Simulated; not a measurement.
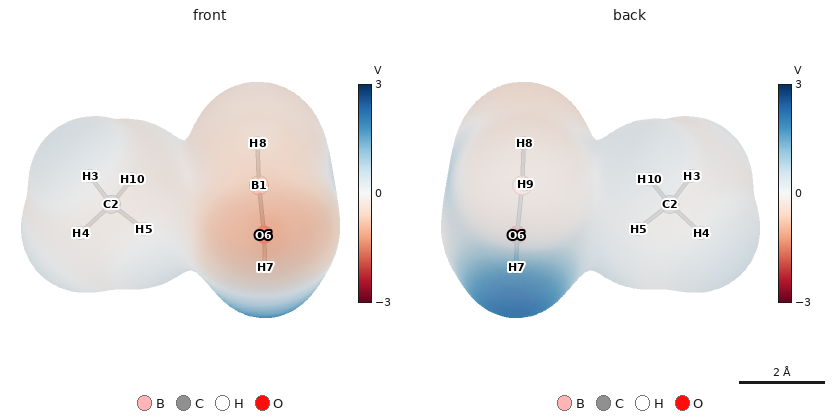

BH3O···CH4. The electrostatic potential painted on the density surface at 0.001 e/bohr³, seen from the front and from behind; red is negative and blue positive.

These are results of RKS PBE0-D4/cc-pVDZ, not measurements.

```xyz
10

B    -0.1155   -0.5190   -0.9058
C    -0.0254   -0.2441    2.6161
H    -0.7698    0.4423    3.0414
H     0.5928   -0.6616    3.4224
H     0.6108    0.3022    1.9069
O     1.0343    0.1932   -0.9264
H     1.8158   -0.3679   -0.8603
H    -1.1363    0.1215   -0.9841
H    -0.1032   -1.7290   -0.8211
H    -0.5424   -1.0615    2.0937
```

Describe the electrostatic potential map.

Answer. The most negative region (about −1.1 V) lies over O6, the most positive (about +2.2 V) over H7. O6 is a likely acceptor of a hydrogen bond.

Timing: the PBE0-D4/cc-pVDZ relaxation behind this (10 atoms in its input) took 21 s of wall time on 2 threads of Arm Neoverse V1, with a peak memory of 0.14 GiB. The host was shared with other jobs. The program was a development build.
